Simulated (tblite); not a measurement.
## Frequency calculation, with input and output: C$_{3}$H$_{8}$N (charge −1)

- system: C$_{3}$H$_{8}$N, charge −1, SMILES C[CH-]NC
- method: GFN2-xTB harmonic vibrations, gas phase (tblite 0.8.0)

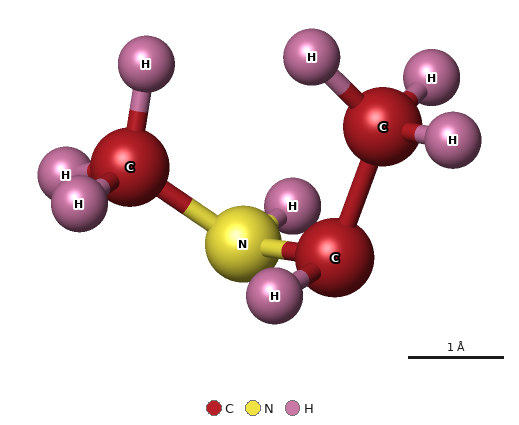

The input geometry (ball-and-stick view, seen at a tilt). Bond lengths as drawn: C–C 1.54 Å, C–H 1.09 to 1.13 Å, C–N 1.46 to 1.48 Å and H–N 1.02 Å.

### Summary

- outcome: converged
- total energy: −367.1272 eV
- zero-point energy: 63.0730 kcal/mol
- hardware: 1 CPU thread, shared host
- peak memory: 0.37 GiB

### Input
```
{"job": {"kind": "ir", "xc": "GFN2-xTB", "basis": "xTB"}, "charge": -1, "multiplicity": 1}
C      1.384150     0.023839     0.536791
C      0.454115    -0.967652    -0.193041
N     -0.640119    -0.254327    -0.897799
C     -1.519287     0.614739    -0.126050
H      1.841280     0.715567    -0.188544
H      0.947867     0.670018     1.343572
H      2.204943    -0.530913     1.011528
H     -0.079325    -1.542501     0.624386
H     -0.201572     0.313387    -1.625663
H     -1.946956     0.027944     0.692176
H     -2.349453     0.978203    -0.756384
H     -1.040983     1.510101     0.323423
```

The first line tells a small driver script what to run in tblite; the rest is the geometry in Å.

Launched with:
```bash
OMP_NUM_THREADS=1 python <driver script> task.json out
```

### Log
```
mode    cm-1     km/mol
  1     131.7      0.33
  2     195.4      1.75
  3     257.3      1.58
  4     338.3      5.59
  5     453.3      4.29
  6     771.7     92.97
  7     785.4      6.00
  8     882.9      1.37
  9     933.2     20.39
 10     942.7      1.50
 11    1024.0      6.55
 12    1056.2      3.11
 13    1097.8      9.44
 14    1208.6      7.71
 15    1318.5     52.77
 16    1381.7     46.37
 17    1394.2     56.28
 18    1414.3     14.89
 19    1501.2      5.44
 20    1520.5      9.54
 21    1531.6     23.72
 22    1551.0     10.63
 23    2469.0    531.92
 24    2533.6    416.76
 25    2697.2    259.42
 26    2801.0    272.47
 27    2844.1    228.53
 28    2887.4    187.55
 29    2946.5     94.62
 30    3249.9    122.72
ZPE 263.896  H(298)-E 281.247  G(298)-E 190.922 kJ/mol  S 302.95 J/(mol K)
```

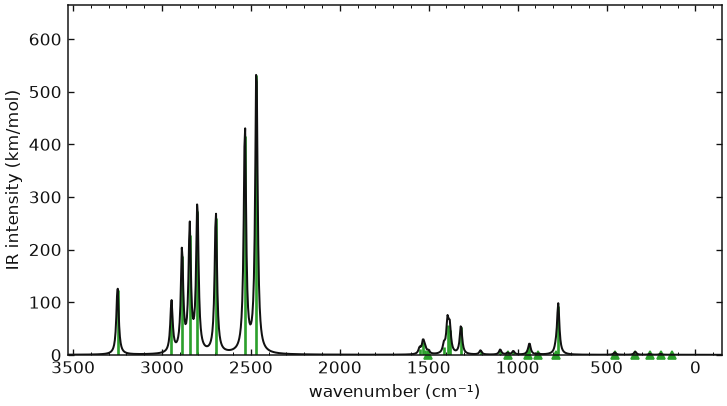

Harmonic infrared spectrum, unscaled: sticks (degenerate modes added up, dark ones marked on the axis) with a Lorentzian envelope of 16 cm⁻¹ full width, scaled to the tallest stick. 30 modes from 132 to 3250 cm⁻¹, none imaginary. The strongest line is at 2469 cm⁻¹ (532 km/mol).

Run time: the GFN2-xTB harmonic vibrations run behind this (12 atoms in its input) took 0.18 s of wall time on one thread of Intel Xeon Platinum 8488C. The machine was shared with other jobs.
